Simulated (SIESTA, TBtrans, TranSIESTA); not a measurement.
# Ga chain with two Cl atoms in line (relaxed at zero bias, lead layers held): electron transport, part 3 of 5

Aim: the current through Ga chain with two Cl atoms in line (relaxed at zero bias, lead layers held) as the bias grows, with the potential solved under bias. The current runs along the third cell vector; the first and last atoms are layers of the leads.

SIESTA 5.4.2, TranSIESTA 5.4.2 and TBtrans 5.4.2; PBE, numerical atomic orbitals (DZP), PseudoDojo norm-conserving files converted to PSML; Green functions with half-infinite leads (the session's first sound run).

So far, transmission at the Fermi level: step 5 (T(E) at 0 V) 0.149. Also open channels of the lead: step 5 3.00.

## 6. Self-consistent junction under bias, bias 0.25 V

This step: PBE, numerical atomic orbitals (DZP), PseudoDojo norm-conserving files converted to PSML; open system by non-equilibrium Green functions (TranSIESTA 5.4.2).

The lower lead's level is set to +0.125 eV and the upper one's to -0.125 eV. The run starts from the density of the voltage before, since a large jump in bias often fails to converge.

The input, DEV.fdf:

```
SystemLabel DEV
NumberOfAtoms 12
NumberOfSpecies 2
%block ChemicalSpeciesLabel
  1 31 Ga
  2 17 Cl
%endblock ChemicalSpeciesLabel
LatticeConstant 1.0 Ang
%block LatticeVectors
  9.000000 0.000000 0.000000
  0.000000 9.000000 0.000000
  0.000000 0.000000 29.137000
%endblock LatticeVectors
AtomicCoordinatesFormat Ang
%block AtomicCoordinatesAndAtomicSpecies
  4.500000 4.500000 1.275000 1
  4.500000 4.500000 3.825000 1
  4.500000 4.500000 6.375000 1
  4.500000 4.500000 8.686779 1
  4.500000 4.500000 11.036474 1
  4.500000 4.500000 13.172772 2
  4.500000 4.500000 15.964183 2
  4.500000 4.500000 18.100486 1
  4.500000 4.500000 20.450202 1
  4.500000 4.500000 22.762000 1
  4.500000 4.500000 25.312000 1
  4.500000 4.500000 27.862000 1
%endblock AtomicCoordinatesAndAtomicSpecies
XC.Functional GGA
XC.Authors PBE
PAO.BasisSize DZP
PAO.EnergyShift 0.01 Ry
PAO.SplitNorm 0.15
Mesh.Cutoff 250 Ry
ElectronicTemperature 300 K
Spin non-polarized
MaxSCFIterations 120
SCF.MustConverge true
SCF.DM.Tolerance 0.002
SCF.H.Tolerance 0.03 eV
TS.SCF.DM.Tolerance 0.0001
TS.SCF.H.Tolerance 3.675e-04 Ry
SCF.Mixer.Method Pulay
SCF.Mixer.Weight 0.1
SCF.Mixer.History 4
WriteMullikenPop 1
%block kgrid.MonkhorstPack
  1 0 0 0.0
  0 1 0 0.0
  0 0 6 0.0
%endblock kgrid.MonkhorstPack
%block TS.Elecs
  Left
  Right
%endblock TS.Elecs
%block TS.Elec.Left
  HS ELEC.TSHS
  DM-init bulk
  chemical-potential Left
  semi-inf-direction -A3
  electrode-position 1
  bulk true
  Eta 0.0001 eV
  Out-of-core true
  tbt.Out-of-core false
%endblock TS.Elec.Left
%block TS.Elec.Right
  HS ELEC.TSHS
  DM-init bulk
  chemical-potential Right
  semi-inf-direction +A3
  electrode-position end -1
  bulk true
  Eta 0.0001 eV
  Out-of-core true
  tbt.Out-of-core false
%endblock TS.Elec.Right
%block TS.ChemPots
  Left
  Right
%endblock TS.ChemPots
%block TS.ChemPot.Left
  mu V/2
  contour.eq
    begin
      C-Left
      T-Left
    end
%endblock TS.ChemPot.Left
%block TS.Contour.C-Left
  part circle
  from -40.0 eV + V/2 to -10 kT + V/2
  points 25
  method g-legendre
%endblock TS.Contour.C-Left
%block TS.Contour.T-Left
  part tail
  from prev to inf
  points 10
  method g-fermi
%endblock TS.Contour.T-Left
%block TS.ChemPot.Right
  mu -V/2
  contour.eq
    begin
      C-Right
      T-Right
    end
%endblock TS.ChemPot.Right
%block TS.Contour.C-Right
  part circle
  from -40.0 eV - V/2 to -10 kT - V/2
  points 25
  method g-legendre
%endblock TS.Contour.C-Right
%block TS.Contour.T-Right
  part tail
  from prev to inf
  points 10
  method g-fermi
%endblock TS.Contour.T-Right
TS.Elecs.Neglect.Principal true
TS.Contours.Eq.Pole 2.5 eV
%block TS.Contours.nEq
  neq
%endblock TS.Contours.nEq
%block TS.Contour.nEq.neq
  part line
  from -|V|/2 - 5 kT to |V|/2 + 5 kT
  delta 0.02 eV
  method mid-rule
%endblock TS.Contour.nEq.neq
SaveElectrostaticPotential true
DM.UseSaveDM true
SolutionMethod transiesta
TS.Voltage 0.25 eV
TS.SCF.dQ.Converge false
TS.Contours.nEq.Eta 0.005 eV
```

Launch:

```
OMP_NUM_THREADS=1 mpirun -n 2 siesta DEV.fdf > main.scf0.25.out
```

Output:

```text
[set-up: chosen lines alone; mixer, timer, moment and ruler lines and repeats of a warning are left out throughout]
                           *  WELCOME TO SIESTA  *
reinit: Reading from file DEV.fdf
reinit: System Label: DEV
Semicore shell(s) with 10 electrons included in the valence for Ga
# WARNING: This information might be incomplete!
siesta: System type = chain
initatomlists: Number of atoms, orbitals, and projectors:     12   206   216
redata: Spin configuration                          = none
redata: Mesh Cutoff                                 =   250.0000 Ry
redata: Max. number of SCF Iter                     =      120
Total number of electrons:   144.000000
siesta: k-grid: Number of k-points = 4
ts: Voltage                                         =    0.2500 Volts
ts: Electronic temperature                          =  300.000000 K
ts: Solution method                                 =    BTD
ts:           >> Electrodes <<
ts: >> Left
ts:   Semi-infinite direction for electrode         = negative wrt. E3
ts:   Chemical shift                                =    0.125000 eV
ts:   Electronic temperature                        =  300.000000 K
ts:   Bulk H, S in electrode region                 =    T
ts: >> Right
ts:   Semi-infinite direction for electrode         = positive wrt. E3
ts:   Chemical shift                                =   -0.125000 eV
ts:   Electronic temperature                        =  300.000000 K
ts:   Bulk H, S in electrode region                 =    T
ts:            >> Residual contour <<
ts:    Number of poles                              =   16
ts:    Number of poles                              =   16
ts:          >> Equilibrium contour <<
ts:         >> non-Equilibrium contour <<
 Left principal cell is extending out with 64 elements:
    Atom 3 connects with atom 1
    Orbital 52 connects with orbital 16
    Hamiltonian value: |H(52,124)|@R=2 =  0.653E-10 eV
    Overlap          :  S(52,124)|@R=2 =   0.00
 Right principal cell is extending out with 64 elements:
    Atom 1 connects with atom 3
    Orbital 16 connects with orbital 52
    Hamiltonian value: |H(16,214)|@R=-2 =  0.653E-10 eV
    Overlap          :  S(16,214)|@R=-2 =   0.00
Attempting to read DM, EDM from TSDE file... Succeeded...
                     *  WELCOME TO TRANSIESTA  *
InitMesh: MESH = 90 x 90 x 288 = 2332800
InitMesh: Mesh cutoff (required, used) =   250.000   270.021 Ry
[...]
transiesta: Charge distribution, target =    144.00000
Total charge                  [Q]  :    144.10015
Device                        [D]  :     65.08878
Left                          [E1] :    38.18176
Left                 / device [C1] :     0.91481
Right                         [E2] :    38.18176
Right                / device [C2] :     0.91480
Other                         [O]  :      0.81824
Excess charge                [dQ]  :  1.00151E-01
ts-q:         D        E1        C1        E2        C2         dQ
ts-q:    64.987    38.182     0.963    38.182     0.784 -0.835E-01
[...]
iscf     Eharris(eV)        E_KS(eV)     FreeEng(eV)     dDmax    Ef(eV) dHmax(eV)
ts-scf:    1   -25681.912712   -25685.632175   -25685.632175  0.066497 -3.676310  4.787476
ts-q:    65.563    38.182     0.331    38.182     1.154  0.230E+00
ts-scf:    2   -25626.472911   -25670.225638   -25670.225638  0.435553 -3.676310 15.769002
ts-q:    65.470    38.182     0.979    38.182     0.971  0.602E+00
ts-scf:    3   -25691.623085   -25690.253694   -25690.253694  0.422823 -3.676310  2.085713
ts-q:    65.243    38.182     0.947    38.182     0.942  0.314E+00
ts-scf:    4   -25687.764126   -25689.002817   -25689.002817  0.020927 -3.676310  0.897444
ts-q:    65.142    38.182     0.925    38.182     0.921  0.170E+00
ts-scf:    5   -25687.464329   -25688.234122   -25688.234122  0.016237 -3.676310  0.288716
ts-q:    65.087    38.182     0.915    38.182     0.912  0.960E-01
ts-scf:    6   -25687.475949   -25687.856329   -25687.856329  0.006583 -3.676310  0.044917
ts-q:    65.093    38.182     0.915    38.182     0.916  0.106E+00
ts-scf:    7   -25687.970368   -25687.913413   -25687.913413  0.003126 -3.676310  0.041607
ts-q:    65.090    38.182     0.915    38.182     0.913  0.100E+00
ts-scf:    8   -25687.846013   -25687.879952   -25687.879952  0.001756 -3.676310  0.025117
ts-q:    65.090    38.182     0.915    38.182     0.915  0.101E+00
ts-scf:    9   -25687.892531   -25687.886120   -25687.886120  0.001299 -3.676310  0.008845
ts-q:    65.090    38.182     0.915    38.182     0.915  0.101E+00
ts-scf:   10   -25687.884787   -25687.885457   -25687.885457  0.000059 -3.676310  0.006772
ts-q:    65.090    38.182     0.915    38.182     0.915  0.101E+00
ts-scf:   11   -25687.883464   -25687.884472   -25687.884472  0.000207 -3.676310  0.003506
ts-q:    65.089    38.182     0.915    38.182     0.914  0.100E+00
ts-scf:   12   -25687.879671   -25687.882070   -25687.882070  0.000078 -3.676310  0.001787
SCF Convergence by DM+H criterion
max |DM_out - DM_in|         :     0.0000775066
max |H_out - H_in|      (eV) :     0.0017873266
     Q(TS) - Q(dev)          :     0.1002041603
SCF cycle converged after 12 iterations
[...]
siesta: E_KS(eV) =           -21679.5178
[...]
Max    1.050512    constrained
[...]
Max    1.050512    constrained
[...]
transiesta: Charge distribution, target =    144.00000
Total charge                  [Q]  :    144.10020
Device                        [D]  :     65.08937
Left                          [E1] :    38.18176
Left                 / device [C1] :     0.91459
Right                         [E2] :    38.18176
Right                / device [C2] :     0.91449
Other                         [O]  :      0.81824
Excess charge                [dQ]  :  1.00204E-01
[...]
siesta: Final energy (eV):
siesta:  Band Struct. =   -2212.582477
siesta:       Kinetic =   17434.667959
siesta:       Hartree =   16504.615522
siesta:         Edftu =       0.000000
siesta:       Eso     =       0.000000
siesta:    Ext. field =       0.000000
siesta:         Exch. =   -5624.645271
siesta:         Corr. =    -310.141935
siesta:     Bulk bias =       0.000000
siesta:   Exch.-corr. =   -5934.787206
siesta:  Ion-electron =  -48784.145419
siesta:       Ion-ion =    -899.868632
siesta:       Ekinion =       0.000000
siesta: D3 dispersion =       0.000000
siesta:         Total =  -21679.517775
ts:         E-dN  =      -0.022014
ts:     Band Stru =   -1006.909790
ts:       Kinetic =    7160.632086
ts:      Ion-elec =  -42518.473841
ts:         Total =  -25687.882070
siesta:         Fermi =      -3.676310
siesta: Atomic forces (eV/Ang):
siesta:      1   -0.000000   -0.000000   -0.128235
siesta:      2   -0.000000   -0.000000   -0.120453
siesta:      3    0.000000   -0.000000    0.248829
siesta:      4    0.000000    0.000000   -1.025682
siesta:      5   -0.000000    0.000000    0.023270
siesta:      6    0.000000    0.000000    0.159353
siesta:      7   -0.000000    0.000000   -0.052725
siesta:      8   -0.000000   -0.000000   -0.169197
siesta:      9    0.000000    0.000000    1.050512
siesta:     10    0.000000    0.000000   -0.049753
siesta:     11    0.000000    0.000000    0.121596
siesta:     12    0.000000    0.000000   -0.100155
siesta: ----------------------------------------
siesta:    Tot    0.000000    0.000000   -0.042640
[...]
WARNING: BASIS_ENTHALPY and BASIS_HARRIS_ENTHALPY files are deprecated. They will be removed in future releases.
[...]
Mulliken Atomic Populations:
Atom #   charge [q] valence [e]  Species
     1     0.000008   12.999992  Ga
     2     0.002243   12.997757  Ga
     3    -0.050425   13.050425  Ga
     4    -0.163273   13.163273  Ga
     5     0.102925   12.897075  Ga
     6     0.042241    6.957759  Cl
     7     0.054578    6.945422  Cl
     8     0.116789   12.883211  Ga
     9    -0.157168   13.157168  Ga
    10    -0.050476   13.050476  Ga
    11     0.002345   12.997655  Ga
    12     0.000008   12.999992  Ga
--------------------
 Total    -0.100204
[...]
dhscf: Vacuum level (max, mean) =    0.283305    0.053842 eV
[...]
Job completed
Job completed
```

The job ended after 22 s (2 MPI ranks of Arm Neoverse V2, shared host; peak memory 0.73 GiB).

Electrostatic, mean over the points within 1.5 Å of the atoms' projections. Potential energy less that at 0 V, bias 0.25 V against z:

| z (Å) | potential energy less that at 0 V, bias 0.25 V (eV) |
| --- | --- |
| 0 | 0.125 |
| 2 | 0.124 |
| 4 | 0.124 |
| 6 | 0.125 |
| 8 | 0.126 |
| 10 | 0.131 |
| 12 | 0.0893 |
| 14 | 0.0469 |
| 16 | -0.0748 |
| 18 | -0.126 |
| 20 | -0.135 |
| 22 | -0.124 |
| 24 | -0.126 |
| 26 | -0.125 |
| 28 | -0.125 |

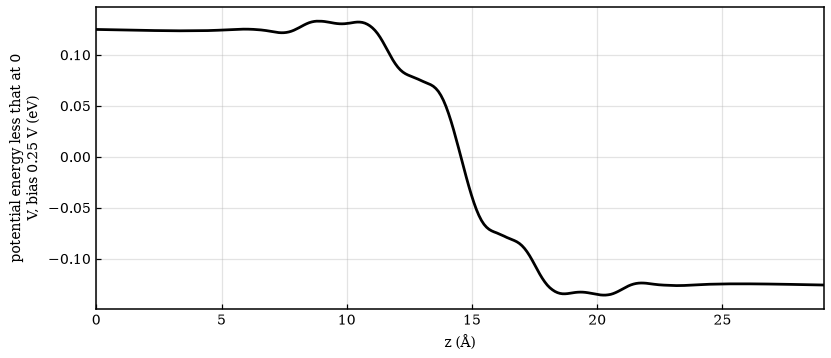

Potential energy less that at 0 V, bias 0.25 V against z.

The open region is not held to a fixed charge; it ends 0.1 electron over neutrality, which is much: levels can be shifted.

## 7. Transmission and current under bias, bias 0.25 V

This step: PBE, numerical atomic orbitals (DZP), PseudoDojo norm-conserving files converted to PSML; open system by non-equilibrium Green functions (TBtrans 5.4.2).

The transmission is formed anew from the Hamiltonian under bias, and the current is its integral weighted by the difference of the leads' Fermi functions.

The input, TBT.fdf:

```
TS.Voltage 0.25 eV
%block TBT.k
  1 0 0 0.0
  0 1 0 0.0
  0 0 1 0.0
%endblock TBT.k
%block TBT.Contour.line
  from -2.0125 eV to 2.0125 eV
  delta 0.025 eV
  method mid-rule
%endblock TBT.Contour.line
TBT.T.Bulk true
TBT.DOS.Gf true
TBT.T.Eig 3
TBT.Elecs.Eta 0.0001 eV
TBT.DOS.A true
TBT.Current.Orb true
%include DEV.fdf
```

Launch:

```
OMP_NUM_THREADS=1 mpirun -n 2 tbtrans TBT.fdf > main.tbt0.25.out
```

Output:

```text
[set-up: chosen lines alone; mixer, timer, moment and ruler lines and repeats of a warning are left out throughout]
                           *  WELCOME TO TBtrans  *
reinit: Reading from file TBT.fdf
reinit: System Label: DEV
tbt: Number of transport k-points = 1
tbt: Electronic temperature (reference)             =  300.0000 K
tbt: Voltage                                        =    0.2500 Volts
tbt:           >> Electrodes <<
tbt: >> Left
tbt:   Chemical shift                               =    0.125000 eV
tbt:   Electronic temperature                       =  300.000000 K
tbt:   Electrode self-energy imaginary Eta          =  0.1000E-03 eV
tbt: >> Right
tbt:   Chemical shift                               =   -0.125000 eV
tbt:   Electronic temperature                       =  300.000000 K
tbt:   Electrode self-energy imaginary Eta          =  0.1000E-03 eV
ts:              >> TBtrans contour <<
 Left principal cell is extending out with 64 elements:
    Atom 3 connects with atom 1
    Orbital 52 connects with orbital 16
    Hamiltonian value: |H(52,124)|@R=2 =  0.653E-10 eV
    Overlap          :  S(52,124)|@R=2 =   0.00
 Right principal cell is extending out with 64 elements:
    Atom 1 connects with atom 3
    Orbital 16 connects with orbital 52
    Hamiltonian value: |H(16,214)|@R=-2 =  0.653E-10 eV
    Overlap          :  S(16,214)|@R=-2 =   0.00
Region (6): [A]-device
  [ 4 -- 9 ]
  [ 1 -- 3 ]
  [ 4 -- 6 ]
  [ 10 -- 12 ]
  [ 7 -- 9 ]
Region (2): [TRI] device region
tbt: [memory] sum of electrode and sparse: 998.047 kB
tbt: Estimated file size of DEV.TBT.nc: 4.597 MB
[...]
Currents (ensure entire Fermi function window):
Left -> Right, V [V] / I [A]: 0.250000     V / 0.147381E-05 A
Left -> Right, V [V] / P [W]: 0.250000     V / -.178995E-06 W
```

The job ended after 2.2 s (2 MPI ranks; peak memory 0.18 GiB).

Numbers from this step:

| Item | Value |
| --- | --- |
| transmission at the Fermi level | 0.1524 |
| current | 2.95e-6 A, both spins |

One spin; bias 0.25 V; set to 0 where a lead has no channel. Transmission against energy, zero at the mean Fermi level:

| energy (eV) | transmission |
| --- | --- |
| -2.000 | 0.0598 |
| -1.800 | 0.0578 |
| -1.600 | 0 |
| -1.450 | 0.0543 |
| -1.400 | 0.0526 |
| -1.200 | 0.0603 |
| -1.000 | 0.0673 |
| -0.800 | 0.0738 |
| -0.600 | 0.0823 |
| -0.400 | 0.0933 |
| -0.200 | 0.107 |
| 0.000 | 0.152 |
| 0.200 | 0.164 |
| 0.400 | 0.187 |
| 0.600 | 0.215 |
| 0.800 | 0.244 |
| 1.000 | 0.273 |
| 1.200 | 0.296 |
| 1.400 | 0.311 |
| 1.575 | 0.315 |
| 1.600 | 0.315 |
| 1.800 | 0.307 |
| 2.000 | 0.289 |

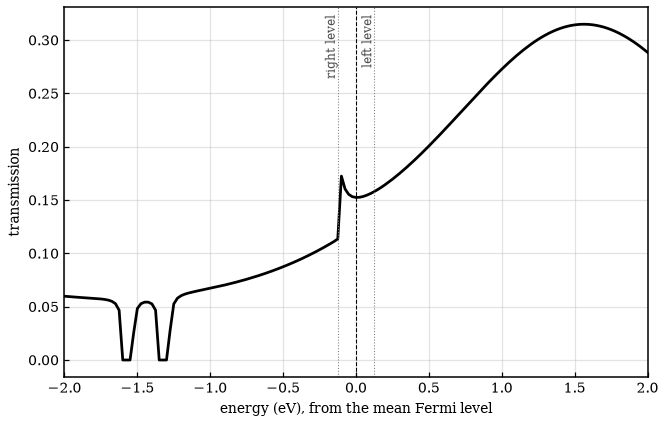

Transmission against energy.

The current is 2.95 μA for both spins, so I/V is 0.152 G0. TBtrans prints one spin, half of that. By hand: Landauer's sum over the window from -0.125 to 0.125 eV: T at five even points is 0.114, 0.158, 0.152, 0.154, 0.158, Simpson's rule gives a mean of 0.152, and I ≈ 77.48 µS × 0.152 × 0.25 V = 2.94 μA, with sharp Fermi edges.

## 8. The open system under bias, bias 0.5 V

This step: PBE, numerical atomic orbitals (DZP), PseudoDojo norm-conserving files converted to PSML; open system by non-equilibrium Green functions (TranSIESTA 5.4.2).

The bias moves on to 0.5 V from the last converged density.

DEV.fdf: that of step 6 with these lines changed.

```diff
@@ -135,3 +135,3 @@
 SolutionMethod transiesta
-TS.Voltage 0.25 eV
+TS.Voltage 0.5 eV
 TS.SCF.dQ.Converge false
```

Launch:

```
OMP_NUM_THREADS=1 mpirun -n 2 siesta DEV.fdf > main.scf0.5.out
```

Output:

```text
[...]
initatomlists: Number of atoms, orbitals, and projectors:     12   206   216
siesta: k-grid: Number of k-points = 4
ts: Voltage                                         =    0.5000 Volts
Attempting to read DM, EDM from TSDE file... Succeeded...
InitMesh: MESH = 90 x 90 x 288 = 2332800
[...]
iscf     Eharris(eV)        E_KS(eV)     FreeEng(eV)     dDmax    Ef(eV) dHmax(eV)
[...]
ts-scf:   10   -25687.883845   -25687.878217   -25687.878217  0.000138 -3.676310  0.007615
ts-q:    65.090    38.182     0.915    38.182     0.914  0.101E+00
[...]
ts-q:    65.090    38.182     0.915    38.182     0.914  0.101E+00
ts-scf:   13   -25687.872548   -25687.872746   -25687.872746  0.000048 -3.676310  0.001500
[...]
SCF Convergence by DM+H criterion
max |DM_out - DM_in|         :     0.0000479154
max |H_out - H_in|      (eV) :     0.0014995781
     Q(TS) - Q(dev)          :     0.1006015098
SCF cycle converged after 13 iterations
Total charge                  [Q]  :    144.10060
Excess charge                [dQ]  :  1.00602E-01
siesta:         Total =  -21679.508451
siesta:         Fermi =      -3.676310
dhscf: Vacuum level (max, mean) =    0.402213    0.054206 eV
Job completed
```

The job ended after 23 s (2 MPI ranks; peak memory 0.74 GiB).

Electrostatic, mean over the points within 1.5 Å of the atoms' projections. The potential energy less that at 0 V, bias 0.5 V by z:

| z (Å) | potential energy less that at 0 V, bias 0.5 V (eV) |
| --- | --- |
| 0 | 0.250 |
| 2 | 0.248 |
| 4 | 0.248 |
| 6 | 0.252 |
| 8 | 0.254 |
| 10 | 0.264 |
| 12 | 0.180 |
| 14 | 0.0953 |
| 16 | -0.148 |
| 18 | -0.250 |
| 20 | -0.270 |
| 22 | -0.247 |
| 24 | -0.250 |
| 26 | -0.249 |
| 28 | -0.251 |

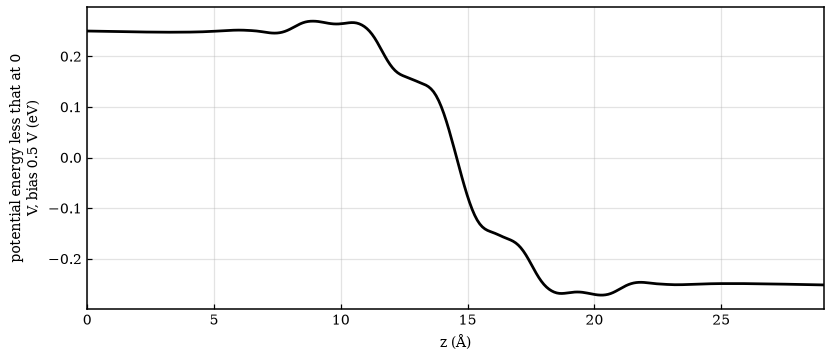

Potential energy less that at 0 V, bias 0.5 V against z.

The open region is not held to a fixed charge; it ends 0.10 electron over neutrality, which is much: levels can be shifted.

## 9. Transmission and current under bias, bias 0.5 V

This step: PBE, numerical atomic orbitals (DZP), PseudoDojo norm-conserving files converted to PSML; open system by non-equilibrium Green functions (TBtrans 5.4.2).

TBT.fdf: that of step 7 with these lines changed.

```diff
@@ -1,2 +1,2 @@
-TS.Voltage 0.25 eV
+TS.Voltage 0.5 eV
 %block TBT.k
```

Launch:

```
OMP_NUM_THREADS=1 mpirun -n 2 tbtrans TBT.fdf > main.tbt0.5.out
```

Output:

```text
[set-up: chosen lines alone; mixer, timer, moment and ruler lines and repeats of a warning are left out throughout]
                           *  WELCOME TO TBtrans  *
reinit: Reading from file TBT.fdf
reinit: System Label: DEV
tbt: Number of transport k-points = 1
tbt: Electronic temperature (reference)             =  300.0000 K
tbt: Voltage                                        =    0.5000 Volts
tbt:           >> Electrodes <<
tbt: >> Left
tbt:   Chemical shift                               =    0.250000 eV
tbt:   Electronic temperature                       =  300.000000 K
[...]
Overlap          :  S(52,124)|@R=2 =   0.00
 Right principal cell is extending out with 64 elements:
    Atom 1 connects with atom 3
    Orbital 16 connects with orbital 52
    Hamiltonian value: |H(16,214)|@R=-2 =  0.653E-10 eV
    Overlap          :  S(16,214)|@R=-2 =   0.00
Region (6): [A]-device
  [ 4 -- 9 ]
  [ 1 -- 3 ]
  [ 4 -- 6 ]
  [ 10 -- 12 ]
  [ 7 -- 9 ]
Region (2): [TRI] device region
tbt: [memory] sum of electrode and sparse: 998.047 kB
tbt: Estimated file size of DEV.TBT.nc: 4.597 MB
[...]
Currents (ensure entire Fermi function window):
Left -> Right, V [V] / I [A]: 0.500000     V / 0.270481E-05 A
Left -> Right, V [V] / P [W]: 0.500000     V / -.603294E-06 W
```

Run time: 2.2 s. Hardware: 2 MPI ranks; peak memory 0.19 GiB.

One spin; bias 0.5 V; set to 0 where a lead has no channel. Transmission against energy, zero at the mean Fermi level:

| energy (eV) | transmission |
| --- | --- |
| -2.0000 | 0.0602 |
| -1.7500 | 0.0476 |
| -1.5000 | 0.0579 |
| -1.3750 | 0.0589 |
| -1.2500 | 0.0489 |
| -1.0000 | 0.0673 |
| -0.7500 | 0.0762 |
| -0.5000 | 0.0880 |
| -0.2500 | 0.104 |
| 0.0000 | 0.125 |
| 0.2500 | 0.172 |
| 0.5000 | 0.201 |
| 0.7500 | 0.235 |
| 1.0000 | 0.270 |
| 1.2500 | 0.296 |
| 1.5000 | 0.309 |
| 1.5750 | 0.309 |
| 1.7500 | 0.305 |
| 2.0000 | 0.285 |

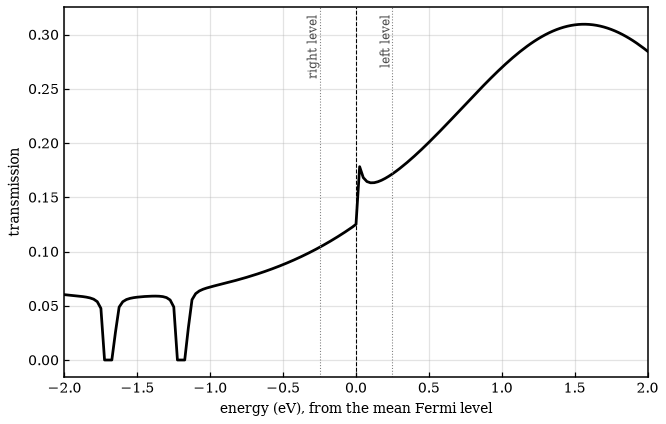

Transmission against energy.

The current is 5.41 μA for both spins, so I/V is 0.140 G0. TBtrans prints one spin, half of that.

[end of part 3 of 5]

[Logs are printed without paths, hosts, clocks, repeated set-up lines and the standing remarks that a program may print on its own settings, such as how far it seeks lower states.]

[Hosts, paths, dates, database ids (printed as entryN), source tags and the programs' standing remarks are cut or masked in the printed files.]

[The hand estimate by Mott's formula is printed only where it lies within 25 % of the full integral.]
